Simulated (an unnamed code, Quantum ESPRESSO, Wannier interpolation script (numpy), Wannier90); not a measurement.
**Spin Hall response of honeycomb InSb sheet capped with Cl on both sides**

Wanted: a Wannier model of honeycomb InSb sheet capped with Cl on both sides with spin–orbit coupling and its spin Hall conductivity.

Program: the unnamed code. Level of theory: PBE, plane waves, spinors with spin–orbit coupling; Wannier interpolation. Results are calculated unless marked as measured.

## 1. The starting structure

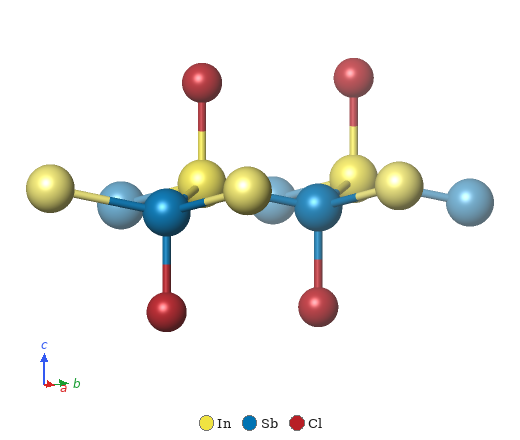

The cell as given, from the side, with the c axis up (indium yellow, antimony blue, chlorine red). 1×2×1 cells are drawn. Some periodic images of atoms are drawn too.

The cell holds 4 atoms: 1 In, 1 Sb and 2 Cl. Its edges and angles: a = 4.993 Å, b = 4.993 Å, c = 18.450 Å, α = 90.0°, β = 90.0°, γ = 120.0°. own sheet built from covalent radii, 13 A of vacuum; start for a relaxation. Vacuum lies along c.

 

## 2. Coarse relaxation

The built sheet is only a guess, so atoms and in-plane cell are relaxed first, cheaply: no spin–orbit coupling and a coarse mesh. The height of the cell is held.

File input.yaml:

```yaml
crystal:
  lattice:
    - [4.99256, 0.0, 0.0]
    - [-2.49628, 4.323683, 0.0]
    - [0.0, 0.0, 18.45]
  atoms:
    - { symbol: In, position: [0.33333333, 0.66666667, 0.51585366] }
    - { symbol: Sb, position: [0.66666667, 0.33333333, 0.48333333] }
    - { symbol: Cl, position: [0.33333333, 0.66666667, 0.64810298] }
    - { symbol: Cl, position: [0.66666667, 0.33333333, 0.35271003] }
kpoints:
  mp_grid: { grid: [4, 4, 1] }
scf:
  occupations: { method: fermi_dirac, width: 0.05 }
  max_iter: 100
hamiltonian:
  xc: pbe
relax:
  adjacent_minimum: "off"
  f_tol: 0.05
  max_steps: 40
  cell: { fix: [c, alpha, beta] }
```

Started as:

```
dft run input.yaml --threads 4 --pin off --max-ram 10240MiB --backend cpu --events-out ev --progress --plain --runs-dir out
```

Numbers of over 12 decimals in the logs are rounded to 6 here.

Log:

```text
Engine: dft, x86_64-unknown-linux-gnu
Pseudopotentials: kind: paw
Pseudopotential: In, paw, valence charge 13, recommended cutoff 420 eV (normal), In.paw
Pseudopotential: Sb, paw, valence charge 15, recommended cutoff 420 eV (normal), Sb.paw
Pseudopotential: Cl, paw, valence charge 7, recommended cutoff 420 eV (normal), Cl.paw
Functional definition: PBE
  parameter kappa = 0.804
[...]
cell:  # Å, volume = 381.8063 Å³
    - [4.888302, 0.0, 0]
    - [-2.444151, 4.233394, 0]
    - [0, 0, 18.45]
  atoms:
    - { symbol: In, position: [0.333333, 0.666667, 0.519745] }
    - { symbol: Sb, position: [0.666667, 0.333333, 0.480274] }
    - { symbol: Cl, position: [0.333333, 0.666667, 0.648169] }
    - { symbol: Cl, position: [0.666667, 0.333333, 0.351811] }
[key lines of the parts left out:]
SCF converged after 5 iterations
Free energy (F): -14243.461090 eV
Fermi energy:    -2.956226 eV
P = ⅓ Tr σ = -0.0073 GPa (-0.073 kbar)
```

Elapsed: 3.3 s, on 4 threads of AMD EPYC 9R45 (Zen 5), shared host; peak memory 0.71 GiB; 9.8 s of CPU time.

Step by step:

```csv
step,energy less that of the first step (eV),largest force component (eV/Å),pressure (GPa),volume (Å³)
1,0.0000,0.6566,-0.40,398.27
2,-0.0145,0.3481,-0.21,393.12
3,-0.0355,0.1103,0.01,392.07
4,-0.0391,0.0353,-0.08,389.40
5,-0.0412,0.0268,-0.06,385.28
6,-0.0419,0.0075,-0.01,381.81
7*,-0.0412,0.0073,-0.01,381.81
```

Relaxation steps marked * repeat the geometry before them on a plane-wave basis chosen anew for their cell, so energy and pressure can jump there.

Forces are held to the 6 operations that the run works with; a distortion that breaks them can't arise in this run.

| cell as run | before | after | change |
| --- | --- | --- | --- |
| a (Å) | 4.993 | 4.888 | -2.1 % |
| b (Å) | 4.993 | 4.888 | -2.1 % |

The atoms that moved most (Å, along periodic axes as changes of fractional coordinates times the final cell, across vacuum about the mean position):

| atom | dx | dy | dz | length |
| --- | --- | --- | --- | --- |
| In1 | 0.000 | 0.000 | 0.072 | 0.072 |
| Sb2 | 0.000 | 0.000 | -0.056 | 0.056 |
| Cl4 | 0.000 | 0.000 | -0.017 | 0.017 |

## 3. Relaxation

A finer mesh and a tighter force limit carry the relaxation on; a new start also renews the basis for the changed cell.

File input.yaml:

```yaml
crystal:
  lattice:
    - [4.8883018708, 0.0, 0.0]
    - [-2.4441509354, 4.2333936015, 0.0]
    - [0.0, 0.0, 18.45]
  atoms:
    - { symbol: In, position: [0.3333333333, 0.6666666667, 0.5197448624] }
    - { symbol: Sb, position: [0.6666666667, 0.3333333333, 0.4802743287] }
    - { symbol: Cl, position: [0.3333333333, 0.6666666667, 0.6481693741] }
    - { symbol: Cl, position: [0.6666666667, 0.3333333333, 0.3518114348] }
kpoints:
  mp_grid: { grid: [6, 6, 1] }
scf:
  occupations: { method: fermi_dirac, width: 0.05 }
  max_iter: 100
hamiltonian:
  xc: pbe
relax:
  adjacent_minimum: "off"
  f_tol: 0.01
  max_steps: 60
  cell: { fix: [c, alpha, beta] }
```

Log:

```text
[...]
Crystal: 4 atoms, lattice volume = 381.806 Å³
Basis set: ecut = 420 eV, 7459 PW (Γ), exchange–correlation on 72×72×250 points (8 copies of the dense FFT grid, shifted against one another)
Bands: 26, of which v1, the nominal top of the filled ones, is band 21 counted from 1 (20 counted from 0)
Symmetry: 6 space group operations
[...]
k-points: 7 of 36 (time reversal used)
[...]
--- Relaxed structure (4 steps of the walk, 4 accepted, 1 SCFs on fresh bases) ---
[...]
cell:  # Å, volume = 379.7123 Å³
    - [4.874879, 0.0, 0]
    - [-2.437440, 4.221769, 0]
    - [0, 0, 18.45]
  atoms:
    - { symbol: In, position: [0.333333, 0.666667, 0.519986] }
    - { symbol: Sb, position: [0.666667, 0.333333, 0.480033] }
    - { symbol: Cl, position: [0.333333, 0.666667, 0.648331] }
    - { symbol: Cl, position: [0.666667, 0.333333, 0.351650] }
[key lines of the parts left out:]
SCF converged after 6 iterations
Free energy (F): -14243.519180 eV
Fermi energy:    -2.927144 eV
P = ⅓ Tr σ = -0.0009 GPa (-0.009 kbar)
```

Elapsed: 2.8 s, on 4 threads; peak memory 0.72 GiB; 9.4 s of CPU time.

Relaxation path:

```
step  energy less that of the first step (eV)  largest force component (eV/Å)  pressure (GPa)  volume (Å³)
   1                                   0.0000                          0.0171           -0.03       381.81
   2                                  -0.0001                          0.0189           -0.03       380.60
   3                                  -0.0004                          0.0107            0.00       379.87
   4                                  -0.0004                          0.0012            0.00       379.71
  5*                                  -0.0003                          0.0012            0.00       379.71
```

Relaxation steps marked * repeat the geometry before them on a plane-wave basis chosen anew for their cell, so energy and pressure can jump there.

The run keeps the 6 symmetry operations that it works with, so distortions that break them were not tested.

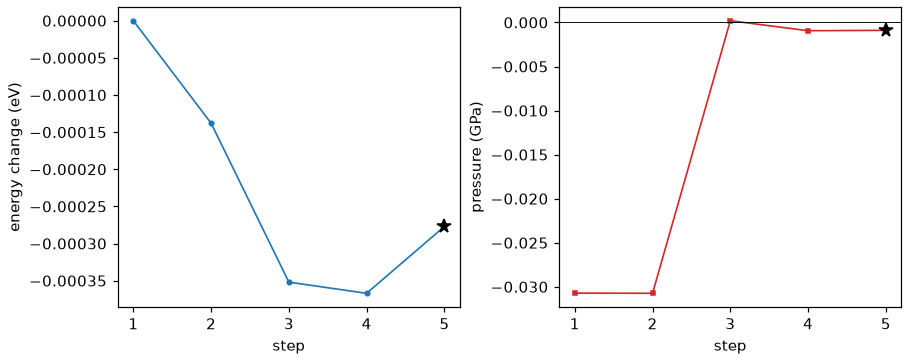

Energy and pressure along the relaxation. Stars mark steps on a basis chosen anew.

| cell as run | before | after | change |
| --- | --- | --- | --- |
| a (Å) | 4.888 | 4.875 | -0.3 % |
| b (Å) | 4.888 | 4.875 | -0.3 % |

The relaxed structure:

```xyz
4
Lattice="4.8749 0.0000 0.0000 -2.4374 4.2218 0.0000 0.0000 0.0000 18.4500" Properties=species:S:1:pos:R:3
In    0.0000    2.8145    9.5937
Sb    2.4374    1.4073    8.8566
Cl    0.0000    2.8145   11.9617
Cl    2.4374    1.4073    6.4879
```

## 4. The state with spin–orbit coupling

Without spin–orbit coupling the spin Hall conductivity of a non-magnetic crystal vanishes, so the run uses two-component states. It also sets the energy scale for the windows of the Wannier step. A path through the zone is solved too, as a test for the model.

File input.yaml:

```yaml
crystal:
  lattice:
    - [4.8748790088, 0.0, 0.0]
    - [-2.4374395044, 4.221769062, 0.0]
    - [0.0, 0.0, 18.45]
  atoms:
    - { symbol: In, position: [0.3333333333, 0.6666666667, 0.5199856672] }
    - { symbol: Sb, position: [0.6666666667, 0.3333333333, 0.4800333403] }
    - { symbol: Cl, position: [0.3333333333, 0.6666666667, 0.6483306658] }
    - { symbol: Cl, position: [0.6666666667, 0.3333333333, 0.3516503266] }
kpoints:
  mp_grid: { grid: [5, 5, 1] }
  band_path:
    path:
      - [0.0, 0.0, 0.0]
      - [0.5, 0.0, 0.0]
      - [0.3333333333, 0.3333333333, 0.0]
      - [0.0, 0.0, 0.0]
    npoints: 15
scf:
  occupations: { method: fermi_dirac, width: 0.05 }
  n_extra_bands: 12
  max_iter: 120
hamiltonian:
  xc: pbe
magnetization:
  noncollinear: true
  spin_orbit: true
output:
  write_bands: true
  eigenvalues: true
checkpoint:
  write: ck
```

Log:

```text
[...]
non-collinear run that drives no moment, with spin-orbit: no starting moment large enough to seed its density (crystal.atoms[].spin), no starting occupations that ask for one, no magnetisation constraint and no magnetic field, so the semilocal B_xc is pinned to zero
Crystal: 4 atoms, lattice volume = 379.712 Å³
Basis set: ecut = 420 eV, 7387 PW (Γ)
Bands: 54, of which v1, the nominal top of the filled ones, is band 42 counted from 1 (41 counted from 0)
Symmetry: 6 space group operations + 6 with time reversal
[...]
k-points: 5 of 25 (time reversal used)
Projection manifold: j_resolved (fully-relativistic pseudo-atomic orbitals)
[...]
SCF iter   1: F=—  HF=-14248.628819 eV  |F-HF|=—  |Δ(HF+E_count)|=         —  Δρ=1.77e-2  dr2=2.71e0  dr2_m=0.00e0 (ungated)  ethr=3.10e-3  |M|=0.00e0 ∫|m|=0.00e0 μB  |m|>n=0.0e0 m-floor=0.0e0 τ_xc=0.0e0  β_m=1.00  ⟨swp⟩=12.6  Hψ=1741  notcnv=0  defer=8
[...]
spin=Noncollinear: LDOS preconditioning applied to the charge; magnetization (m_x, m_y, m_z) channels mix plain (no charge-response kernel on spin).
SCF iter   2: F=—  HF=-14248.501840 eV  |F-HF|=—  |Δ(HF+E_count)|=   1.27e-1  Δρ=1.81e-2  dr2=2.93e0  dr2_m=0.00e0 (ungated)  ethr=3.10e-3  |M|=0.00e0 ∫|m|=0.00e0 μB  |m|>n=0.0e0 m-floor=0.0e0 τ_xc=0.0e0  β_m=0.77  ⟨swp⟩=3.8  Hψ=586  notcnv=0  defer=32
[...]
SCF iter   9: F=-14247.858132 eV  HF=-14247.858132 eV  |F-HF|=1.60e-8  |Δ(HF+E_count)|=   1.29e-7  Δρ=1.79e-6  dr2=1.42e-8  dr2_m=0.00e0 (ungated)  ethr=2.38e-10  |M|=0.00e0 ∫|m|=0.00e0 μB  |m|>n=0.0e0 m-floor=0.0e0 τ_xc=0.0e0  ⟨swp⟩=16.4  Hψ=1379  notcnv=0
SCF 1 converged in 9 iterations: F = -14247.858132 eV  dr2 = 1.42e-8
[...]
NSCF: frozen V_eff on 46 k-points
SCF converged after 9 iterations
Magnetization: |M| = 0.0000 μB,  M = (+0.0000, +0.0000, +0.0000) μB
Absolute magnetization: 0.0000 μB (∫|m|)
  site 0: m = (+0.0000, +0.0000, +0.0000) μB, |m| = 0.0000 μB  (R = 0.98 Å)
  site 1: m = (+0.0000, +0.0000, +0.0000) μB, |m| = 0.0000 μB  (R = 0.98 Å)
  site 2: m = (+0.0000, +0.0000, +0.0000) μB, |m| = 0.0000 μB  (R = 0.98 Å)
  site 3: m = (+0.0000, +0.0000, +0.0000) μB, |m| = 0.0000 μB  (R = 0.98 Å)
Free energy (F): -14247.858132 eV
[...]
Internal energy: -14247.852561 eV  (E = F + TS)
E sigma→0 (E₀):  -14247.855347 eV
Entropy (-TS):   -0.005571 eV (-1.393 meV/atom)
Fermi energy:    -2.845288 eV
[...]
--- Band table (eV; the first three rows and the last of 5) ---
  k-point 0: bands = [... 38 lower, -3.2484, -3.2484, -2.8494, -2.8494, -2.8414, -2.8414, -1.0804, -1.0804, ... 8 higher]
  k-point 1: bands = [... 38 lower, -4.2124, -4.2058, -3.3165, -3.3143, -1.4082, -1.3614, -0.8700, -0.8662, ... 8 higher]
  k-point 2: bands = [... 38 lower, -4.5372, -4.5313, -3.6030, -3.6024, -1.2891, -1.2744, -0.4744, -0.4662, ... 8 higher]
  k-point 4: bands = [... 38 lower, -4.5826, -4.5130, -4.0036, -3.9510, -0.4798, -0.3494, -0.0447, 0.1140, ... 8 higher]
```

Wall time 13 s (4 threads); peak memory 1.9 GiB; 48 s of CPU time.

Numbers from this step:

```yaml
fermi_energy: -2.845 eV
```

The run, held to time reversal, converged; its Fermi energy lies at -2.85 eV on this program's zero.

## 5. Topological invariants

The run restarts from the converged density, follows the filled states over planes of the zone, and reads parities where the symmetry of the state allows it.

input.yaml, the sections that differ from step 4:

```yaml
kpoints:
  mp_grid: { grid: [5, 5, 1] }
checkpoint:
  read: ck
output:
  topological_invariants: true
# crystal, scf, hamiltonian, magnetization: as in step 4
```

Log:

```text
[...]
Crystal: 4 atoms, lattice volume = 379.712 Å³
Basis set: ecut = 420 eV, 7387 PW (Γ)
Bands: 54, of which v1, the nominal top of the filled ones, is band 42 counted from 1 (41 counted from 0)
Symmetry: 6 space group operations + 6 with time reversal
[...]
k-points: 5 of 25 (time reversal used)
[...]
--- Topological invariants of the lowest 42 bands, as many as the electrons (of this functional, at the state reached) ---
  two sampled axes: the sheet's index is ν = 0
  bands 42 and 43 are separated throughout the plane, as estimated from the states at the SCF's k-points
  smallest direct gap kept (no minimum is searched for): 0.0080 eV, known to 2.6e-4 eV, at k = (0.0000, 0.0000, 0.0000) in reciprocal vectors
  plane       ν
  k3 = 0      0
[key lines of the parts left out:]
Converged-ψ floor refinement (derivative, response, wavefunction or occupation consumer): ⟨swp⟩=8.0  Hψ=1983  notcnv=0
SCF converged after 3 iterations
Magnetization: |M| = 0.0000 μB,  M = (+0.0000, +0.0000, +0.0000) μB
Free energy (F): -14247.858132 eV
Fermi energy:    -2.845238 eV
```

Elapsed: 12 s, on 4 threads; peak memory 2 GiB.

Planes of the zone:

```csv
normal,place,result
b3,centre,ν = 0
```

The Z₂ index is 0: no edge states are protected by time reversal.

(Part 1 of 2 ends here.)

[Logs and program files are shortened in this print: banners, set-up blocks, solver, clock and traceback lines can be left out without a mark of their own.]

[Logs are printed without paths, hosts, clocks, repeated set-up lines and the standing remarks that a program may print on its own settings, such as how far it seeks lower states.]

[Hosts, paths, dates, database ids (printed as entryN), source tags and the programs' standing remarks are cut or masked in the printed files.]

[Where a cell is said to come from a database of computed structures, the database is the Materials Project.]

[Lattice constants of own cells that a recipe calls measured were typed without a cited source.]

[This study's Quantum ESPRESSO runs used version 7.5.]
